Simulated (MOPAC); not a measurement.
CH3BrF2Ge: geometry relaxation (part 1 of 2)

CH3BrF2Ge, SMILES [CH3][Ge]([F])([F])[Br], computed with PM6, closed shell (MOPAC 23.2.5).

The atoms were displaced at random from an optimised geometry.

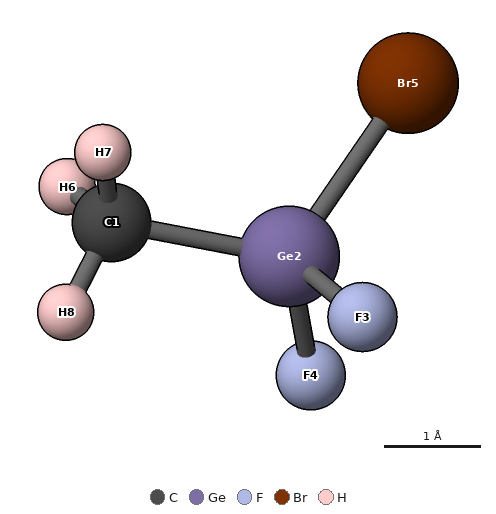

**Figure 1.** The input geometry (ball-and-stick view, seen at a tilt; atoms are numbered from 1 in the order of the input). Sticks mark near contacts. Bond lengths as drawn: Br–Ge 2.29 Å, C–Ge 1.92 Å, C–H 1.08 to 1.10 Å and F–Ge 1.73 Å.

**Input file (mol.mop)**
```
PM6 GNORM=0.05 GRADIENTS EF CYCLES=300 DISP BONDS AUX(PRECISION=9) THREADS=1
CH3BrF2Ge, PM6

C -0.370173 1 -0.597870 1 0.850967 1
Ge 0.332475 1 0.373353 1 -0.642644 1
F 1.942701 1 0.917944 1 -0.326753 1
F 0.501335 1 -0.627353 1 -2.042607 1
Br -0.868525 1 2.222271 1 -1.258319 1
H -1.376824 1 -0.951174 1 0.616299 1
H -0.397438 1 0.045718 1 1.712567 1
H 0.287530 1 -1.452977 1 1.040661 1
```

Launched with:
```bash
mopac mol.mop
```

**The program's output**
```
MOPAC v23.2.5
PM6 CALCULATION RESULTS

 *  PM6        - The PM6 Hamiltonian to be used
 *  EF         - USE EF ROUTINE FOR MINIMUM SEARCH
 *  THREADS=1  - MULTI-THREADING NOT USED
 *  CYCLES=    - DO A MAXIMUM OF 300 STEPS
 *  GNORM      - EXIT WHEN GRADIENT NORM DROPS BELOW 0.050
 *  AUX        - OUTPUT AUXILIARY INFORMATION
 *  GRADIENTS  - ALL GRADIENTS TO BE PRINTED
 *  DISP       - PRINT DISPERSION AND HYDROGEN BOND ENERGIES
 *  BONDS      - FINAL BOND-ORDER MATRIX TO BE PRINTED
PM6 GNORM=0.05 GRADIENTS EF CYCLES=300 DISP BONDS AUX(PRECISION=9) THREADS=1
 CH3BrF2Ge, PM6

   ATOM   CHEMICAL          X               Y               Z
  NUMBER   SYMBOL      (ANGSTROMS)     (ANGSTROMS)     (ANGSTROMS)

     1       C         -0.37017300  *  -0.59787000  *   0.85096700  *
     2      Ge          0.33247500  *   0.37335300  *  -0.64264400  *
     3       F          1.94270100  *   0.91794400  *  -0.32675300  *
     4       F          0.50133500  *  -0.62735300  *  -2.04260700  *
     5      Br         -0.86852500  *   2.22227100  *  -1.25831900  *
     6       H         -1.37682400  *  -0.95117400  *   0.61629900  *
     7       H         -0.39743800  *   0.04571800  *   1.71256700  *
     8       H          0.28753000  *  -1.45297700  *   1.04066100  *

          CARTESIAN COORDINATES

    NO.       ATOM           X           Y           Z

     1         C         -0.3702     -0.5979      0.8510
     2        Ge          0.3325      0.3734     -0.6426
     3         F          1.9427      0.9179     -0.3268
     4         F          0.5013     -0.6274     -2.0426
     5        Br         -0.8685      2.2223     -1.2583
     6         H         -1.3768     -0.9512      0.6163
     7         H         -0.3974      0.0457      1.7126
     8         H          0.2875     -1.4530      1.0407

           Empirical Formula: C H3 Ge F2 Br  =     8 atoms

      MOLECULAR POINT GROUP   :   Cs

      RHF CALCULATION, NO. OF DOUBLY OCCUPIED LEVELS = 16

          Geometry optimization using EF

          DIAGONAL MATRIX USED AS START HESSIAN
```

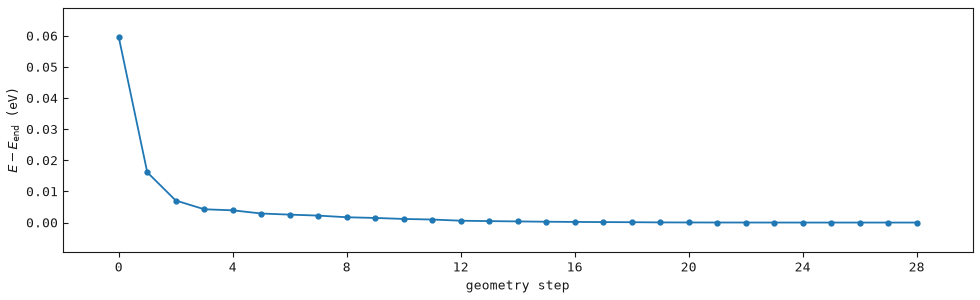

**Figure 2.** Progress of the relaxation, step by step (steps are counted from 0).

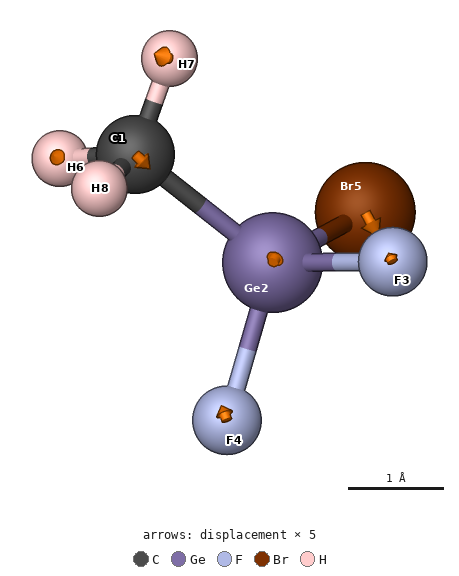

**Figure 3.** The starting structure with the displacements as orange arrows, magnified 5 times (ball-and-stick view, seen at a tilt). The two geometries are laid on each other by the best rigid fit. Br5 moves most after the best rigid fit: 0.062 Å. By element the largest moves are Br 0.062 Å, H 0.049 Å, C 0.047 Å, F 0.037 Å, Ge 0.036 Å. Among the contacts that change: C1–Ge2 1.915 → 1.874 Å, Ge2–Br5 2.289 → 2.254 Å, C1–H7 1.076 → 1.101 Å, C1–H8 1.095 → 1.104 Å. Among the angles that change: H6–C1–H8 109.8° → 106.0°, Ge2–C1–H8 108.1° → 111.7°, Ge2–C1–H7 109.3° → 112.9°. After 28 geometry steps the energy has fallen by 0.060 eV. The largest force component goes from 1.5 to 0.001 eV/Å. (Atoms are counted from 1 in the order of the input.)

```
 CYCLE:     1 TIME:   0.004 TIME LEFT:  2.00D  GRAD.:    43.650 HEAT: -164.9473
 CYCLE:     2 TIME:   0.008 TIME LEFT:  2.00D  GRAD.:    17.744 HEAT: -165.9490
 CYCLE:     3 TIME:   0.004 TIME LEFT:  2.00D  GRAD.:    10.389 HEAT: -166.1580
 CYCLE:     4 TIME:   0.004 TIME LEFT:  2.00D  GRAD.:     5.701 HEAT: -166.2228
 CYCLE:     5 TIME:   0.000 TIME LEFT:  2.00D  GRAD.:     7.173 HEAT: -166.2306
 CYCLE:     6 TIME:   0.004 TIME LEFT:  2.00D  GRAD.:     2.892 HEAT: -166.2542
 CYCLE:     7 TIME:   0.000 TIME LEFT:  2.00D  GRAD.:     2.198 HEAT: -166.2625
 CYCLE:     8 TIME:   0.004 TIME LEFT:  2.00D  GRAD.:     1.894 HEAT: -166.2697
 CYCLE:     9 TIME:   0.000 TIME LEFT:  2.00D  GRAD.:     1.916 HEAT: -166.2819
 CYCLE:    10 TIME:   0.004 TIME LEFT:  2.00D  GRAD.:     1.680 HEAT: -166.2871
 CYCLE:    11 TIME:   0.000 TIME LEFT:  2.00D  GRAD.:     1.534 HEAT: -166.2945
 CYCLE:    12 TIME:   0.004 TIME LEFT:  2.00D  GRAD.:     1.413 HEAT: -166.2989
 CYCLE:    13 TIME:   0.000 TIME LEFT:  2.00D  GRAD.:     1.731 HEAT: -166.3075
 CYCLE:    14 TIME:   0.004 TIME LEFT:  2.00D  GRAD.:     1.207 HEAT: -166.3105
 CYCLE:    15 TIME:   0.000 TIME LEFT:  2.00D  GRAD.:     0.881 HEAT: -166.3129
 CYCLE:    16 TIME:   0.004 TIME LEFT:  2.00D  GRAD.:     0.749 HEAT: -166.3152
 CYCLE:    17 TIME:   0.004 TIME LEFT:  2.00D  GRAD.:     0.645 HEAT: -166.3165
 CYCLE:    18 TIME:   0.000 TIME LEFT:  2.00D  GRAD.:     0.569 HEAT: -166.3178
 CYCLE:    19 TIME:   0.004 TIME LEFT:  2.00D  GRAD.:     0.529 HEAT: -166.3187
 CYCLE:    20 TIME:   0.000 TIME LEFT:  2.00D  GRAD.:     0.492 HEAT: -166.3202
 CYCLE:    21 TIME:   0.004 TIME LEFT:  2.00D  GRAD.:     0.329 HEAT: -166.3205
 CYCLE:    22 TIME:   0.000 TIME LEFT:  2.00D  GRAD.:     0.269 HEAT: -166.3209
 CYCLE:    23 TIME:   0.004 TIME LEFT:  2.00D  GRAD.:     0.215 HEAT: -166.3210
 CYCLE:    24 TIME:   0.000 TIME LEFT:  2.00D  GRAD.:     0.176 HEAT: -166.3212
 CYCLE:    25 TIME:   0.004 TIME LEFT:  2.00D  GRAD.:     0.109 HEAT: -166.3212
 CYCLE:    26 TIME:   0.000 TIME LEFT:  2.00D  GRAD.:     0.074 HEAT: -166.3212
 CYCLE:    27 TIME:   0.004 TIME LEFT:  2.00D  GRAD.:     0.057 HEAT: -166.3213
 CYCLE:    28 TIME:   0.000 TIME LEFT:  2.00D  GRAD.:     0.051 HEAT: -166.3213
 CYCLE:    29 TIME:   0.004 TIME LEFT:  2.00D  GRAD.:     0.044 HEAT: -166.3213

     GRADIENT =  0.04390 IS LESS THAN CUTOFF =  0.05000

 -------------------------------------------------------------------------------
 PM6 GNORM=0.05 GRADIENTS EF CYCLES=300 DISP BONDS AUX(PRECISION=9) THREADS=1
 CH3BrF2Ge, PM6

     GEOMETRY OPTIMISED USING EIGENVECTOR FOLLOWING (EF).
     SCF FIELD WAS ACHIEVED

                              PM6 CALCULATION

          FINAL HEAT OF FORMATION =       -166.32130 KCAL/MOL =    -695.88831 KJ/MOL

          TOTAL ENERGY            =     -32676.12759 KCAL/MOL = ELECTRONIC ENERGY + CORE-CORE REPULSION
          ENERGY OF ATOMS         =      32509.80629 KCAL/MOL
                              SUM =       -166.32130 KCAL/MOL
          DISPERSION ENERGY       =          0.00000 KCAL/MOL
                              SUM =       -166.32130 KCAL/MOL = FINAL HEAT OF FORMATION

          TOTAL ENERGY            =      -1416.97100 EV
          ELECTRONIC ENERGY       =      -3461.33449 EV
          CORE-CORE REPULSION     =       2044.36349 EV
          COSMO AREA              =        130.15 SQUARE ANGSTROMS
          COSMO VOLUME            =        120.99 CUBIC ANGSTROMS

          GRADIENT NORM           =          0.04390          =       0.01552 PER ATOM
          IONIZATION POTENTIAL    =         11.180269 EV
          HOMO LUMO ENERGIES (EV) =        -11.180 -1.072
          NO. OF FILLED LEVELS    =         16
          MOLECULAR WEIGHT        =        205.5255         POINT GROUP:  Cs

          MOLECULAR DIMENSIONS (Angstroms)

            Atom       Atom       Distance
            H     8   Br     5     4.50493
            H     6    F     3     3.71340
            H     7    F     4     3.57288

          SCF CALCULATIONS        =         34

          WALL-CLOCK TIME         =      0.074 SECONDS
          COMPUTATION TIME        =      0.075 SECONDS

       FINAL  POINT  AND  DERIVATIVES

   PARAMETER     ATOM    TYPE            VALUE        GRADIENT
      1          1  C    CARTESIAN X    -0.334594      0.004531  KCAL/ANGSTROM
      2          1  C    CARTESIAN Y    -0.603261     -0.005761  KCAL/ANGSTROM
      3          1  C    CARTESIAN Z     0.816746      0.001021  KCAL/ANGSTROM
      4          2 Ge    CARTESIAN X     0.312952     -0.009738  KCAL/ANGSTROM
      5          2 Ge    CARTESIAN Y     0.394343     -0.004031  KCAL/ANGSTROM
      6          2 Ge    CARTESIAN Z    -0.631894     -0.003794  KCAL/ANGSTROM
      7          3  F    CARTESIAN X     1.924247     -0.010730  KCAL/ANGSTROM
      8          3  F    CARTESIAN Y     0.918298      0.003194  KCAL/ANGSTROM
      9          3  F    CARTESIAN Z    -0.312601     -0.009621  KCAL/ANGSTROM
     10          4  F    CARTESIAN X     0.470605      0.007249  KCAL/ANGSTROM
     11          4  F    CARTESIAN Y    -0.616294      0.005069  KCAL/ANGSTROM
     12          4  F    CARTESIAN Z    -2.019797     -0.005683  KCAL/ANGSTROM
     13          5 Br    CARTESIAN X    -0.847515      0.020209  KCAL/ANGSTROM
     14          5 Br    CARTESIAN Y     2.214918      0.002483  KCAL/ANGSTROM
     15          5 Br    CARTESIAN Z    -1.279548      0.006836  KCAL/ANGSTROM
     16          6  H    CARTESIAN X    -1.347214     -0.002177  KCAL/ANGSTROM
     17          6  H    CARTESIAN Y    -0.998751      0.005252  KCAL/ANGSTROM
     18          6  H    CARTESIAN Z     0.645725      0.011172  KCAL/ANGSTROM
     19          7  H    CARTESIAN X    -0.373147     -0.023491  KCAL/ANGSTROM
     20          7  H    CARTESIAN Y    -0.023864     -0.000647  KCAL/ANGSTROM
     21          7  H    CARTESIAN Z     1.751717      0.002911  KCAL/ANGSTROM
     22          8  H    CARTESIAN X     0.302961      0.014148  KCAL/ANGSTROM
     23          8  H    CARTESIAN Y    -1.479425     -0.005558  KCAL/ANGSTROM
     24          8  H    CARTESIAN Z     1.027531     -0.002843  KCAL/ANGSTROM

   ATOM   CHEMICAL          X               Y               Z
  NUMBER   SYMBOL      (ANGSTROMS)     (ANGSTROMS)     (ANGSTROMS)

     1       C         -0.33459364  *  -0.60326114  *   0.81674615  *
     2      Ge          0.31295156  *   0.39434347  *  -0.63189416  *
     3       F          1.92424695  *   0.91829812  *  -0.31260136  *
     4       F          0.47060525  *  -0.61629386  *  -2.01979664  *
     5      Br         -0.84751517  *   2.21491798  *  -1.27954764  *
     6       H         -1.34721366  *  -0.99875100  *   0.64572492  *
     7       H         -0.37314694  *  -0.02386388  *   1.75171658  *
     8       H          0.30296084  *  -1.47942549  *   1.02753122  *

                             CARTESIAN COORDINATES

   1    C       -0.334593636    -0.603261136     0.816746150
   2   Ge        0.312951561     0.394343469    -0.631894156
   3    F        1.924246947     0.918298125    -0.312601363
   4    F        0.470605252    -0.616293864    -2.019796637
   5   Br       -0.847515169     2.214917978    -1.279547635
   6    H       -1.347213665    -0.998751004     0.645724918
   7    H       -0.373146936    -0.023863876     1.751716577
   8    H        0.302960844    -1.479425490     1.027531219

           Empirical Formula: C H3 Ge F2 Br  =     8 atoms

      MOLECULAR POINT GROUP   :   Cs

                  EIGENVALUES
 -39.01485 -38.84105 -27.88830 -25.69902 -19.06883 -15.81372 -15.65998 -15.49087
 -14.93288 -14.73199 -14.67863 -13.78902 -13.18231 -12.15732 -11.28424 -11.18027
  -1.07174   0.35208   0.62977   1.20844   4.69114   4.70275   5.89140 113.67636
 113.71310 113.72887 114.22719 114.22799

              NET ATOMIC CHARGES AND DIPOLE CONTRIBUTIONS

  ATOM NO.   TYPE          CHARGE      No. of ELECS.   s-Pop       p-Pop       d-Pop
    1          C          -0.771535        4.7715     1.10436     3.66718
    2         Ge           1.365783        2.6342     1.08505     1.54916
    3          F          -0.474679        7.4747     1.96250     5.51218
    4          F          -0.474642        7.4746     1.96249     5.51215
    5         Br          -0.267655        7.2677     1.97786     5.28556     0.00423
    6          H           0.205053        0.7949     0.79495
    7          H           0.205274        0.7947     0.79473
    8          H           0.212400        0.7876     0.78760
 DIPOLE           X         Y         Z       TOTAL
 POINT-CHG.    -2.463    -1.230     3.202     4.223
 HYBRID         0.083     0.143    -0.199     0.258
 SUM           -2.380    -1.088     3.003     3.983

          ATOMIC ORBITAL ELECTRON POPULATIONS

     Atom    s        px        py        pz      x^2-y^2     xz        z^2       yz        xy
    1  C   1.10436   1.22866   1.22945   1.20907
    2 Ge   1.08505   0.48056   0.53433   0.53427
    3  F   1.96250   1.62200   1.93295   1.95723
    4  F   1.96249   1.96774   1.82966   1.71474
    5 Br   1.97786   1.79483   1.56742   1.92331   0.00082   0.00034   0.00055   0.00090   0.00162
    6  H   0.79495
    7  H   0.79473
    8  H   0.78760

          BONDING CONTRIBUTION OF EACH M.O.

  0.1890  0.1736  0.1857  2.0361  1.4659  0.7125  0.9798  0.4661  0.0733  1.0654
  1.3480  1.0723  1.1994  1.3598  0.1152  0.2262 -2.1460 -1.6969 -1.3890 -1.7222
 -1.9220 -1.9194 -1.8603 -0.0060 -0.0014 -0.0050 -0.0000 -0.0001

            (VALENCIES)   BOND ORDERS

     1  C     (3.838)     6  H 0.941     7  H 0.941     8  H 0.936     2 Ge 0.905     5 Br 0.052     4  F 0.031
                          3  F 0.031

     2 Ge     (3.262)     1  C 0.905     5 Br 0.887     4  F 0.723     3  F 0.723

     3  F     (0.833)     2 Ge 0.723     5 Br 0.044     1  C 0.031     4  F 0.031

     4  F     (0.833)     2 Ge 0.723     5 Br 0.044     1  C 0.031     3  F 0.031

     5 Br     (1.032)     2 Ge 0.887     1  C 0.052     4  F 0.044     3  F 0.044

     6  H     (0.958)     1  C 0.941

     7  H     (0.958)     1  C 0.941

     8  H     (0.955)     1  C 0.936

 *                    *
 * JOB ENDED NORMALLY *
 *                    *

 TOTAL JOB TIME:             0.08 SECONDS

 == MOPAC DONE ==
```

**Trajectory as extended XYZ (Å, eV, eV/Å), 26 of the 29 frames kept, from step=0 to step=28**
```
8
Properties=species:S:1:pos:R:3:forces:R:3 step=0 energy=-7.15279
C    -0.3702   -0.5979    0.8510    0.5830   0.4395  -1.4618
Ge    0.3325    0.3734   -0.6426   -0.2209   0.0957   0.1366
F     1.9427    0.9179   -0.3268   -0.1809  -0.0884  -0.0145
F     0.5013   -0.6274   -2.0426   -0.0463   0.1112   0.2101
Br   -0.8685    2.2223   -1.2583    0.2029  -0.2967   0.0579
H    -1.3768   -0.9512    0.6163   -0.1366  -0.1781   0.1971
H    -0.3974    0.0457    1.7126   -0.1008   0.1137   0.6117
H     0.2875   -1.4530    1.0407   -0.1005  -0.1969   0.2629
8
Properties=species:S:1:pos:R:3:forces:R:3 step=1 energy=-7.19623
C    -0.3615   -0.5871    0.8147    0.2979   0.2644   0.1284
Ge    0.3290    0.3759   -0.6364   -0.0460   0.2167  -0.2448
F     1.9404    0.9161   -0.3293   -0.1186  -0.0554   0.0053
F     0.4990   -0.6266   -2.0342   -0.0346   0.0929   0.1439
Br   -0.8658    2.2166   -1.2566    0.1453  -0.1938   0.0274
H    -1.3786   -0.9541    0.6230    0.0102  -0.0890   0.0839
H    -0.3985    0.0488    1.7298   -0.0390  -0.3022  -0.1981
H     0.2862   -1.4564    1.0488   -0.2151   0.0664   0.0541
8
Properties=species:S:1:pos:R:3:forces:R:3 step=2 energy=-7.20529
C    -0.3554   -0.5784    0.8124    0.0234  -0.1066  -0.0545
Ge    0.3260    0.3812   -0.6458   -0.0134   0.2105   0.1157
F     1.9369    0.9125   -0.3248   -0.0724  -0.0289  -0.0082
F     0.4980   -0.6234   -2.0263   -0.0042  -0.0786  -0.1140
Br   -0.8624    2.2097   -1.2530    0.0566  -0.0514  -0.0294
H    -1.3794   -0.9578    0.6272    0.1991   0.0146   0.0707
H    -0.4000    0.0401    1.7231   -0.0153  -0.0840   0.0191
H     0.2816   -1.4558    1.0524   -0.1737   0.1245   0.0006
8
Properties=species:S:1:pos:R:3:forces:R:3 step=3 energy=-7.20810
C    -0.3532   -0.5795    0.8107   -0.0604   0.0157  -0.0412
Ge    0.3247    0.3878   -0.6430   -0.0274  -0.0418  -0.0992
F     1.9346    0.9101   -0.3251    0.0251   0.0100   0.0117
F     0.4973   -0.6251   -2.0306   -0.0298   0.0621   0.0738
Br   -0.8603    2.2060   -1.2532    0.0136   0.0175  -0.0497
H    -1.3761   -0.9583    0.6313    0.1392  -0.0076   0.0288
H    -0.4007    0.0350    1.7221   -0.0074  -0.0407   0.0631
H     0.2771   -1.4520    1.0528   -0.0531  -0.0152   0.0126
```
